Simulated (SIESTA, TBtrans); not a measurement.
# 9 atomic layers of GaAs(001), As-terminated, between Au(100) leads (relaxed at zero bias, lead layers held): electron transport, part 2 of 3

A study of how the conductance of 9 atomic layers of GaAs(001), As-terminated, between Au(100) leads (relaxed at zero bias, lead layers held) changes with the level of theory. The current runs along the third cell vector; the first and last atoms are layers of the leads.

SIESTA 5.4.2 and TBtrans 5.4.2; PBE, numerical atomic orbitals (DZP), PseudoDojo norm-conserving files converted to PSML; other levels are named step by step (the session's first sound run).

So far. Step 2 (Relaxing the channel): The path lists 6 of the run's 7 geometries; the energy of the last one is missing from the table. From the first geometry to the last the energy changes by -0.418 eV. Step 3 (One principal layer of the lead): SIESTA lists orbital radii in bohr. The longest on the lead's atoms, 6.13 bohr, is 3.24 Å, so two such orbitals overlap up to 6.49 Å; the nearest atoms of layers two apart are 10.63 Å apart.

## 4. The junction at zero bias, case PBE, DZP, periodic

This step: PBE, numerical atomic orbitals (DZP), PseudoDojo norm-conserving files converted to PSML; periodic run of the junction (SIESTA 5.4.2).

System of this step: 9 atomic layers of GaAs(001), As-terminated, between Au(100) leads as built, then relaxed. The cell holds 35 atoms: 26 Au, 5 As and 4 Ga. Cell: a = 4.170 Å, b = 4.170 Å, c = 39.461 Å, α = 90.0°, β = 90.0°, γ = 90.0°. Regions: left electrode layer, 8 atoms (8 Au); scattering region, 19 atoms (10 Au, 5 As and 4 Ga); right electrode layer, 8 atoms (8 Au). The structure's axis is c.

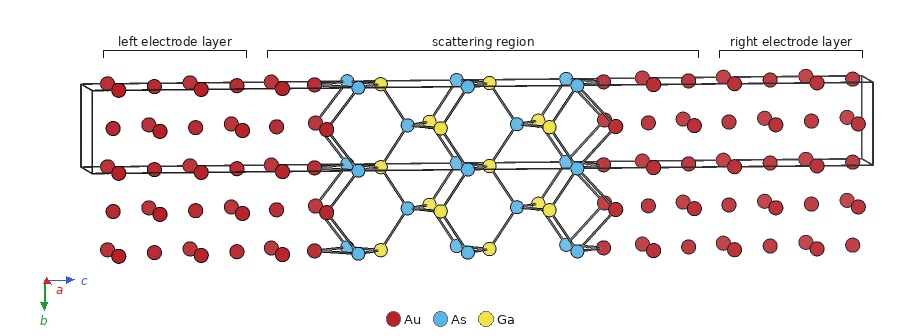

The cell of this step (gold red, arsenic blue, gallium yellow). 1×2×1 cells are drawn. Some periodic images of atoms are drawn too.

The junction runs as a periodic cell, and its Hamiltonian is saved for the transmission.

Input file DEV.fdf:

```
SystemLabel DEV
NumberOfAtoms 35
NumberOfSpecies 3
%block ChemicalSpeciesLabel
  1 79 Au
  2 33 As
  3 31 Ga
%endblock ChemicalSpeciesLabel
LatticeConstant 1.0 Ang
%block LatticeVectors
  4.170000 0.000000 0.000000
  0.000000 4.170000 0.000000
  0.000000 0.000000 39.460954
%endblock LatticeVectors
AtomicCoordinatesFormat Ang
%block AtomicCoordinatesAndAtomicSpecies
  0.000000 0.000000 1.042500 1
  2.085000 2.085000 1.042500 1
  2.085000 0.000000 3.127500 1
  0.000000 2.085000 3.127500 1
  0.000000 0.000000 5.212500 1
  2.085000 2.085000 5.212500 1
  2.085000 0.000000 7.297500 1
  0.000000 2.085000 7.297500 1
  0.000000 -0.000000 9.319359 1
  2.085000 2.085000 9.303708 1
  2.085000 -0.000000 11.220775 1
  -0.000000 2.085000 11.551683 1
  -0.000000 0.000000 13.155107 2
  2.085000 -0.000000 14.565353 3
  2.085000 2.085000 15.925980 2
  -0.000000 2.085000 17.313645 3
  -0.000000 -0.000000 18.687834 2
  2.085000 -0.000000 20.061949 3
  2.085000 2.085000 21.449888 2
  0.000000 2.085000 22.810246 3
  0.000000 -0.000000 24.221053 2
  2.085000 0.000000 25.826756 1
  -0.000000 2.085000 26.158774 1
  -0.000000 -0.000000 28.072697 1
  2.085000 2.085000 28.089930 1
  2.085000 0.000000 30.125282 1
  0.000000 2.085000 30.132365 1
  0.000000 0.000000 32.163454 1
  2.085000 2.085000 32.163454 1
  2.085000 0.000000 34.248454 1
  0.000000 2.085000 34.248454 1
  0.000000 0.000000 36.333454 1
  2.085000 2.085000 36.333454 1
  2.085000 0.000000 38.418454 1
  0.000000 2.085000 38.418454 1
%endblock AtomicCoordinatesAndAtomicSpecies
XC.Functional GGA
XC.Authors PBE
PAO.BasisSize DZP
PAO.EnergyShift 0.01 Ry
PAO.SplitNorm 0.15
Mesh.Cutoff 300 Ry
ElectronicTemperature 300 K
Spin non-polarized
MaxSCFIterations 200
SCF.MustConverge true
SCF.DM.Tolerance 0.0001
SCF.H.Tolerance 0.001 eV
SCF.Mixer.Method Pulay
SCF.Mixer.Weight 0.05
SCF.Mixer.History 10
WriteMullikenPop 1
%block kgrid.MonkhorstPack
  6 0 0 0.0
  0 6 0 0.0
  0 0 2 0.0
%endblock kgrid.MonkhorstPack
%block TS.Elecs
  Left
  Right
%endblock TS.Elecs
%block TS.Elec.Left
  HS ELEC.TSHS
  DM-init bulk
  chemical-potential Left
  semi-inf-direction -A3
  electrode-position 1
  bulk true
  Eta 0.0001 eV
  Out-of-core true
  tbt.Out-of-core false
%endblock TS.Elec.Left
%block TS.Elec.Right
  HS ELEC.TSHS
  DM-init bulk
  chemical-potential Right
  semi-inf-direction +A3
  electrode-position end -1
  bulk true
  Eta 0.0001 eV
  Out-of-core true
  tbt.Out-of-core false
%endblock TS.Elec.Right
%block TS.ChemPots
  Left
  Right
%endblock TS.ChemPots
%block TS.ChemPot.Left
  mu V/2
  contour.eq
    begin
      C-Left
      T-Left
    end
%endblock TS.ChemPot.Left
%block TS.Contour.C-Left
  part circle
  from -130.0 eV + V/2 to -10 kT + V/2
  points 40
  method g-legendre
%endblock TS.Contour.C-Left
%block TS.Contour.T-Left
  part tail
  from prev to inf
  points 10
  method g-fermi
%endblock TS.Contour.T-Left
%block TS.ChemPot.Right
  mu -V/2
  contour.eq
    begin
      C-Right
      T-Right
    end
%endblock TS.ChemPot.Right
%block TS.Contour.C-Right
  part circle
  from -130.0 eV - V/2 to -10 kT - V/2
  points 40
  method g-legendre
%endblock TS.Contour.C-Right
%block TS.Contour.T-Right
  part tail
  from prev to inf
  points 10
  method g-fermi
%endblock TS.Contour.T-Right
TS.Elecs.Neglect.Principal true
TS.Contours.Eq.Pole 2.5 eV
%block TS.Contours.nEq
  neq
%endblock TS.Contours.nEq
%block TS.Contour.nEq.neq
  part line
  from -|V|/2 - 5 kT to |V|/2 + 5 kT
  delta 0.02 eV
  method mid-rule
%endblock TS.Contour.nEq.neq
Diag.ParallelOverK true
SaveElectrostaticPotential true
DM.UseSaveDM true
SolutionMethod diagon
TS.HS.Save true
```

The run is started by

```console
$ OMP_NUM_THREADS=1 mpirun -n 4 siesta DEV.fdf > periodic.scf0.out
```

What it wrote:

```text
[set-up: chosen lines alone; mixer, timer, moment and ruler lines and repeats of a warning are left out throughout]
                           *  WELCOME TO SIESTA  *
reinit: Reading from file DEV.fdf
reinit: System Label: DEV
Semicore shell(s) with  8 electrons included in the valence for Au
Semicore shell(s) with 10 electrons included in the valence for As
Semicore shell(s) with 10 electrons included in the valence for Ga
# WARNING: This information might be incomplete!
siesta: System type = bulk
initatomlists: Number of atoms, orbitals, and projectors:     35   656   812
redata: Spin configuration                          = none
redata: Mesh Cutoff                                 =   300.0000 Ry
redata: Max. number of SCF Iter                     =      200
Total number of electrons:   621.000000
siesta: k-grid: Number of k-points = 46
Attempting to read DM from file... Failed...
InitMesh: MESH = 48 x 48 x 432 = 995328
InitMesh: Mesh cutoff (required, used) =   300.000   331.234 Ry
[...]
iscf     Eharris(eV)        E_KS(eV)     FreeEng(eV)     dDmax    Ef(eV) dHmax(eV)
   scf:    1  -120862.070781  -125321.637704  -125321.710402  1.726983 -0.230838322.328882
   scf:    2    75654.843209   -66376.788421   -66376.828260 19.307315  0.053822**********
   scf:    3  -121388.176645  -127126.937530  -127126.973715 19.546953 -0.927984130.405460
   scf:    4  -127515.299917  -127499.404522  -127499.435172  0.618785 -1.055879 20.255597
   scf:    5  -127466.850558  -127496.134214  -127496.160671  0.114109 -1.103210 29.435307
   scf:    6  -127522.314619  -127515.885947  -127515.913863  0.092074 -1.149309 15.897502
   scf:    7  -127575.191636  -127552.856541  -127552.877186  0.384500 -1.600151 12.237356
   scf:    8  -127553.129352  -127558.713174  -127558.736644  0.267817 -1.930007 15.924779
   scf:    9  -127565.100551  -127562.653405  -127562.676397  0.049613 -2.039148  7.800986
   scf:   10  -127562.471831  -127563.653538  -127563.673859  0.048296 -2.177107  5.084293
   scf:   11  -127564.376817  -127564.125020  -127564.144965  0.032176 -2.175883  3.605895
   scf:   12  -127564.452839  -127564.353759  -127564.374123  0.016324 -2.161552  1.267422
   scf:   13  -127564.369259  -127564.397816  -127564.418277  0.026392 -2.165995  0.814230
   scf:   14  -127564.415293  -127564.412101  -127564.432517  0.008896 -2.177198  0.590808
   scf:   15  -127564.424062  -127564.422225  -127564.442625  0.004143 -2.183829  0.217132
   scf:   16  -127564.427519  -127564.425726  -127564.446184  0.007772 -2.194982  0.297666
   scf:   17  -127564.427862  -127564.427347  -127564.447892  0.002473 -2.198455  0.131498
   scf:   18  -127564.427135  -127564.427626  -127564.448190  0.001777 -2.200593  0.146431
   scf:   19  -127564.428528  -127564.428297  -127564.448806  0.001535 -2.203098  0.020819
   scf:   20  -127564.428340  -127564.428320  -127564.448826  0.000305 -2.203818  0.017992
   scf:   21  -127564.428378  -127564.428350  -127564.448852  0.000342 -2.204363  0.009359
   scf:   22  -127564.428433  -127564.428394  -127564.448891  0.000606 -2.204488  0.007833
   scf:   23  -127564.428428  -127564.428412  -127564.448907  0.000319 -2.204484  0.006433
   scf:   24  -127564.428440  -127564.428427  -127564.448919  0.000338 -2.204601  0.003897
   scf:   25  -127564.428434  -127564.428430  -127564.448923  0.000129 -2.204724  0.004064
   scf:   26  -127564.428435  -127564.428433  -127564.448924  0.000078 -2.204822  0.003811
   scf:   27  -127564.428441  -127564.428437  -127564.448928  0.000302 -2.205100  0.001583
   scf:   28  -127564.428440  -127564.428439  -127564.448928  0.000125 -2.205240  0.000843
   scf:   29  -127564.428439  -127564.428439  -127564.448928  0.000049 -2.205285  0.000673
SCF Convergence by DM+H criterion
max |DM_out - DM_in|         :     0.0000486682
max |H_out - H_in|      (eV) :     0.0006726669
SCF cycle converged after 29 iterations
[...]
siesta: E_KS(eV) =          -127564.4284
[...]
Max    0.335737    constrained
[...]
siesta: Final energy (eV):
siesta:  Band Struct. =  -19484.679256
siesta:       Kinetic =   47266.290983
siesta:       Hartree =  110836.619659
siesta:         Edftu =       0.000000
siesta:       Eso     =       0.000000
siesta:    Ext. field =       0.000000
siesta:         Exch. =  -22575.141976
siesta:         Corr. =   -1357.185196
siesta:     Bulk bias =       0.000000
siesta:   Exch.-corr. =  -23932.327172
siesta:  Ion-electron = -271553.293488
siesta:       Ion-ion =    9818.281579
siesta:       Ekinion =       0.000000
siesta: D3 dispersion =       0.000000
siesta:         Total = -127564.428439
siesta:         Fermi =      -2.205285
[...]
WARNING: BASIS_ENTHALPY and BASIS_HARRIS_ENTHALPY files are deprecated. They will be removed in future releases.
[...]
Job completed
Job completed
```

Elapsed: 7.5 min, on 4 MPI ranks of Arm Neoverse V1, shared host; peak memory 1.5 GiB.

Numbers from this step:

```
free energy  : -127564.4489 eV
Fermi energy : -2.205 eV
orbitals     : 656
lead step    : -0.02745 eV
```

This run is periodic; the leads' self-energies come in only at the next step. Counted from each run's Fermi level, the end layer's on-site energies lie 0.027 eV from those of the bulk electrode, a small step on average.

## 5. Transmission at zero bias, case PBE, DZP, periodic

This step: PBE, numerical atomic orbitals (DZP), PseudoDojo norm-conserving files converted to PSML; Hamiltonian of the periodic cell between leads' self-energies (TBtrans 5.4.2).

With the Hamiltonian fixed, the transmission follows on an energy grid along the real axis; no further self-consistency is needed.

Input file TBT.fdf:

```
TS.Voltage 0 eV
TBT.HS DEV.TSHS
%block TBT.k
  12 0 0 0.0
  0 12 0 0.0
  0 0 1 0.0
%endblock TBT.k
%block TBT.Contour.line
  from -1.02 eV to 1.02 eV
  delta 0.04 eV
  method mid-rule
%endblock TBT.Contour.line
TBT.T.Bulk true
TBT.DOS.Gf true
TBT.T.Eig 0
TBT.Elecs.Eta 0.0001 eV
%include DEV.fdf
```

The run is started by

```console
$ OMP_NUM_THREADS=1 mpirun -n 4 tbtrans TBT.fdf > periodic.tbt0.out
```

What it wrote:

```text
[set-up: chosen lines alone; mixer, timer, moment and ruler lines and repeats of a warning are left out throughout]
                           *  WELCOME TO TBtrans  *
reinit: Reading from file TBT.fdf
reinit: System Label: DEV
tbt: Number of transport k-points = 74
tbt: Electronic temperature (reference)             =  300.0000 K
tbt: No applied bias
tbt:           >> Electrodes <<
tbt: >> Left
tbt:   Chemical shift                               =    0.000000 eV
tbt:   Electronic temperature                       =  300.000000 K
tbt:   Electrode self-energy imaginary Eta          =  0.1000E-03 eV
tbt: >> Right
tbt:   Chemical shift                               =    0.000000 eV
tbt:   Electronic temperature                       =  300.000000 K
tbt:   Electrode self-energy imaginary Eta          =  0.1000E-03 eV
ts:              >> TBtrans contour <<
 Left principal cell is perfect!
 Right principal cell is perfect!
Region (19): [A]-device
  [ 9 -- 27 ]
  [ 1 -- 8 ]
  [ 9 -- 14 ]
  [ 28 -- 35 ]
  [ 21 -- 27 ]
Region (4): [TRI] device region
tbt: [memory] sum of electrode and sparse: 11.593 MB
tbt: Estimated file size of DEV.TBT.nc: 9.497 MB
[...]
Currents (ensure entire Fermi function window):
Left -> Right, V [V] / I [A]:  0.00000     V /  0.00000     A
Left -> Right, V [V] / P [W]:  0.00000     V /  0.00000     W
```

Elapsed: 6.2 min, on 4 MPI ranks; peak memory 0.23 GiB.

Numbers from this step:

```
transmission at the Fermi level : 0.1430
open channels of the lead       : 1.923
conductance                     : 0.1399 G₀
conductance per area            : 6.23e13 S/m²
```

One spin. Transmission against energy, zero at the Fermi level:

```
energy (eV)  transmission
     -1.000         0.150
     -0.880         0.152
     -0.760         0.131
     -0.640        0.0863
     -0.520        0.0699
     -0.400        0.0816
     -0.280        0.0944
     -0.160         0.115
     -0.040         0.130
      0.000         0.143
      0.040         0.151
      0.160         0.137
      0.280         0.162
      0.400         0.184
      0.520         0.183
      0.640         0.192
      0.760         0.211
      0.880         0.231
      1.000         0.259
```

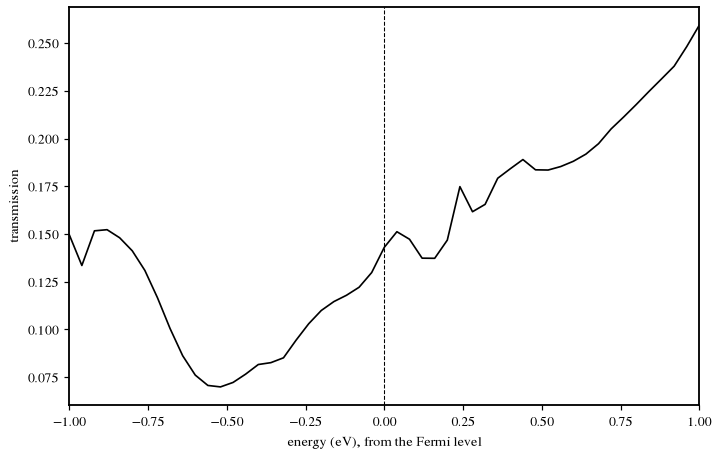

Transmission, plotted against energy.

At the mean Fermi level; k in fractions of b1, b2. Transmission by k, the first 40 of 74 rows:

```
      k1       k2    weight         t
 -0.4167        0   0.01389    0.6305
 -0.3333        0   0.01389    0.4823
   -0.25        0   0.01389    0.3716
 -0.1667        0   0.01389    0.3948
-0.08333        0   0.01389    0.6511
       0        0  0.006944    0.9984
     0.5        0  0.006944    0.7512
 -0.4167  0.08333   0.01389    0.1282
 -0.3333  0.08333   0.01389    0.1032
   -0.25  0.08333   0.01389   0.08712
 -0.1667  0.08333   0.01389   0.07158
-0.08333  0.08333   0.01389    0.9012
       0  0.08333   0.01389     0.645
 0.08333  0.08333   0.01389    0.9012
  0.1667  0.08333   0.01389   0.07158
    0.25  0.08333   0.01389   0.08712
  0.3333  0.08333   0.01389    0.1032
  0.4167  0.08333   0.01389    0.1282
     0.5  0.08333   0.01389    0.1293
 -0.4167   0.1667   0.01389  0.006789
 -0.3333   0.1667   0.01389   0.01207
   -0.25   0.1667   0.01389   0.02598
 -0.1667   0.1667   0.01389   0.04002
-0.08333   0.1667   0.01389   0.06857
       0   0.1667   0.01389    0.3838
 0.08333   0.1667   0.01389   0.06857
  0.1667   0.1667   0.01389   0.04002
    0.25   0.1667   0.01389   0.02598
  0.3333   0.1667   0.01389   0.01207
  0.4167   0.1667   0.01389  0.006789
     0.5   0.1667   0.01389   0.01857
 -0.4167     0.25   0.01389  0.007504
 -0.3333     0.25   0.01389  0.004663
   -0.25     0.25   0.01389  0.001873
 -0.1667     0.25   0.01389   0.02554
-0.08333     0.25   0.01389   0.08549
       0     0.25   0.01389    0.3722
 0.08333     0.25   0.01389   0.08549
  0.1667     0.25   0.01389   0.02554
    0.25     0.25   0.01389  0.001873
```

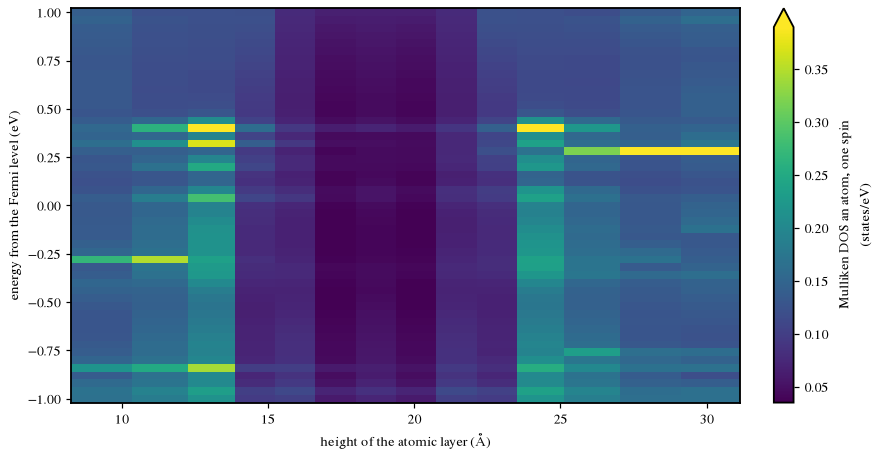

Mulliken DOS an atom, one spin over height of the atomic layer and energy from the Fermi level.

One spin. Open channels of the lead against energy, zero at the Fermi level:

```
energy (eV)  open channels of the lead
     -1.000                       1.62
     -0.800                       1.62
     -0.600                       1.70
     -0.400                       1.78
     -0.200                       1.81
      0.000                       1.92
      0.200                       1.92
      0.400                       1.98
      0.600                       1.98
      0.800                       2.06
      1.000                       2.15
```

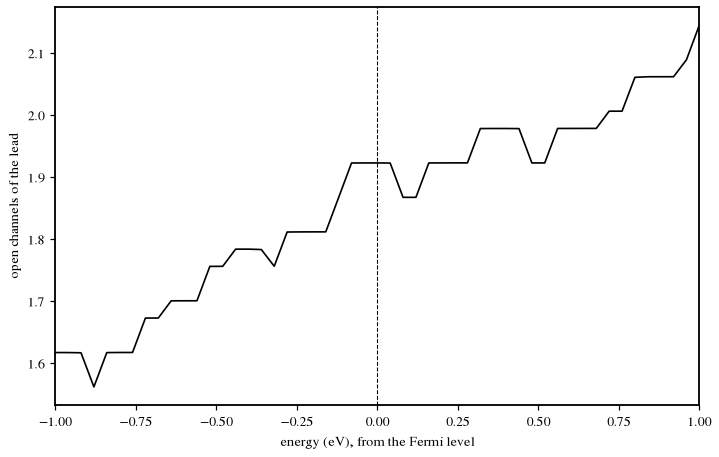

Open channels of the lead, plotted against energy.

One spin; device region. The density of states, device by energy, zero at the Fermi level; read off at these points:

```
energy (eV)  density of states, device (states/eV)
     -1.000                                   2.74
     -0.960                                   2.88
     -0.880                                   2.33
     -0.840                                   3.15
     -0.760                                   2.54
     -0.640                                   2.17
     -0.520                                   2.11
     -0.400                                   2.29
     -0.280                                   3.09
     -0.160                                   2.26
     -0.040                                   2.22
      0.000                                   2.23
      0.040                                   2.56
      0.160                                   1.98
      0.280                                   3.84
      0.400                                   3.56
      0.520                                   1.95
      0.640                                   1.94
      0.760                                   1.96
      0.880                                   2.08
      1.000                                   2.16
```

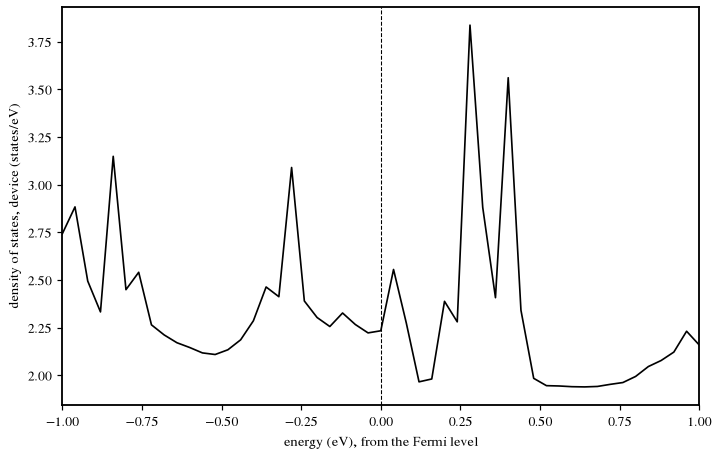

Density of states, device, plotted against energy.

The conductance is 0.140 G0. By hand: With G0 = 2e²/h = 77.48 µS, G = 0.140 × 77.48 µS = 10.8 µS, a resistance of 92.3 kΩ a cell. Per area that is a resistance of 0.0160 Ω µm², or 14.9 fΩ m² once the contact resistance of the lead's 1.916 channels (thermal mean) is taken off.

## 6. The junction at zero bias, case basis SZP

This step: PBE, numerical atomic orbitals (SZP), PseudoDojo norm-conserving files converted to PSML; periodic run of the junction (SIESTA 5.4.2).

Changed here: basis SZP. A smaller basis is cheaper as a rule and a larger one more complete; the conductance shows what that is worth. The electrode was run again at this level first.

DEV.fdf, as its differences from that of step 4:

```diff
@@ -54,3 +54,3 @@
 XC.Authors PBE
-PAO.BasisSize DZP
+PAO.BasisSize SZP
 PAO.EnergyShift 0.01 Ry
```

The run is started by

```console
$ OMP_NUM_THREADS=1 mpirun -n 4 siesta DEV.fdf > szp.scf0.out
```

What it wrote:

```text
[...]
initatomlists: Number of atoms, orbitals, and projectors:     35   464   812
siesta: k-grid: Number of k-points = 46
Attempting to read DM from file... Failed...
InitMesh: MESH = 48 x 48 x 432 = 995328
[...]
iscf     Eharris(eV)        E_KS(eV)     FreeEng(eV)     dDmax    Ef(eV) dHmax(eV)
[...]
scf:   26  -127550.593388  -127550.593387  -127550.613919  0.000042 -2.197095  0.001239
   scf:   27  -127550.593387  -127550.593387  -127550.613919  0.000010 -2.197124  0.001356
   scf:   28  -127550.593387  -127550.593387  -127550.613919  0.000021 -2.197154  0.001023
   scf:   29  -127550.593389  -127550.593388  -127550.613919  0.000039 -2.197289  0.000839
[...]
SCF Convergence by DM+H criterion
max |DM_out - DM_in|         :     0.0000385147
max |H_out - H_in|      (eV) :     0.0008394146
SCF cycle converged after 29 iterations
siesta:         Total = -127550.593388
siesta:         Fermi =      -2.197289
Job completed
```

It took 3.2 min on 4 MPI ranks; peak memory 1.3 GiB.

Numbers from this step:

- free energy: -127550.6139 eV
- Fermi energy: -2.197 eV
- orbitals: 464
- lead step: -0.02700 eV

Counted from each run's Fermi level, the end layer's on-site energies lie 0.027 eV from those of the bulk electrode, a small step on average. The largest force on an atom between the electrode layers is 0.80 eV/Å.

[end of part 2 of 3]

[Logs are printed without paths, hosts, clocks, repeated set-up lines and the standing remarks that a program may print on its own settings, such as how far it seeks lower states.]

[Hosts, paths, dates, database ids (printed as entryN), source tags and the programs' standing remarks are cut or masked in the printed files.]

[The hand estimate by Mott's formula is printed only where it lies within 25 % of the full integral.]
